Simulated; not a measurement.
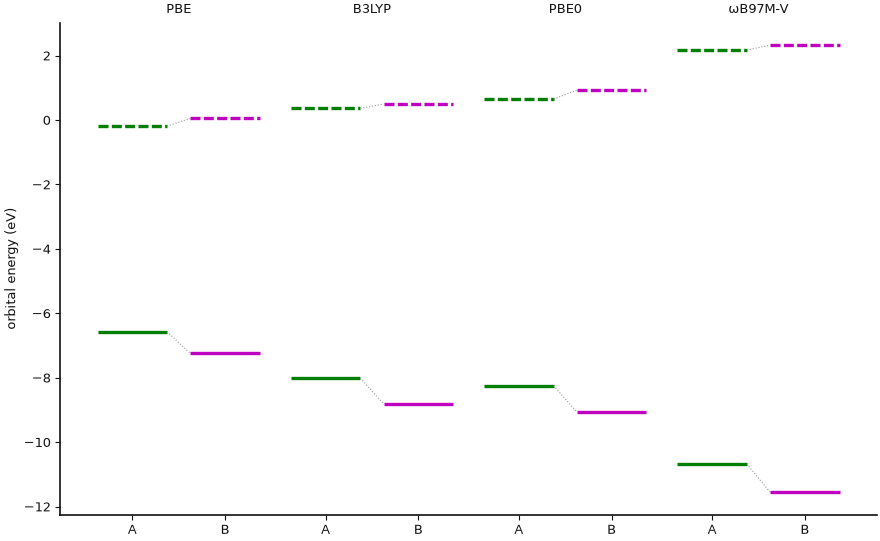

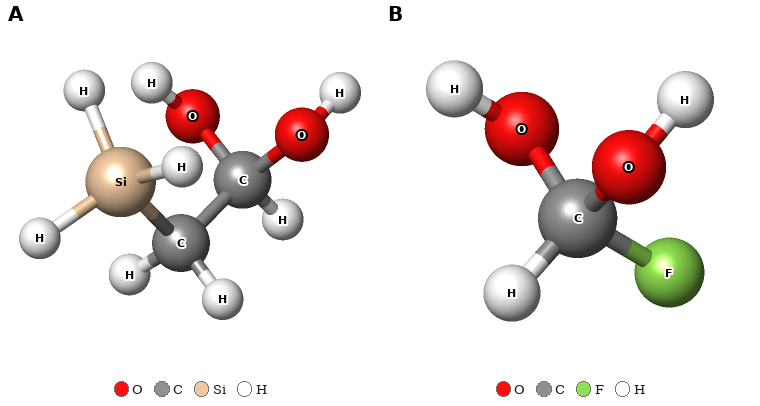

One change: A, C₂H₈O₂Si (SMILES OC(O)C[SiH3]), becomes B, CH₃FO₂ (SMILES OC(O)F). CH₅Si (bound through C) on C is replaced by F. HOMO (solid) and LUMO (dashed) computed in def2-TZVPP at PBE0-D4/def2-TZVP geometries, both minima by their frequencies, gas phase. Empty levels above zero depend strongly on the basis.

**What does the change do to HOMO and LUMO?**

PBE: the HOMO falls by 0.67 eV, the LUMO rises by 0.24 eV, and the separation goes from 6.39 to 7.30 eV. B3LYP: the HOMO falls by 0.79 eV, the LUMO rises by 0.14 eV, and the separation goes from 8.37 to 9.31 eV. PBE0: the HOMO falls by 0.81 eV, the LUMO rises by 0.28 eV, and the separation goes from 8.90 to 9.99 eV. ωB97M-V: the HOMO falls by 0.88 eV, the LUMO rises by 0.15 eV, and the separation goes from 12.85 to 13.88 eV.

**Do the functionals agree on the effect?**

They agree on the direction for both levels; the HOMO shift lies between −0.88 and −0.67 eV and the LUMO shift between 0.14 and 0.28 eV, while the separations themselves differ by up to 6.6 eV between functionals.

Caveats: one conformer of each flexible molecule.
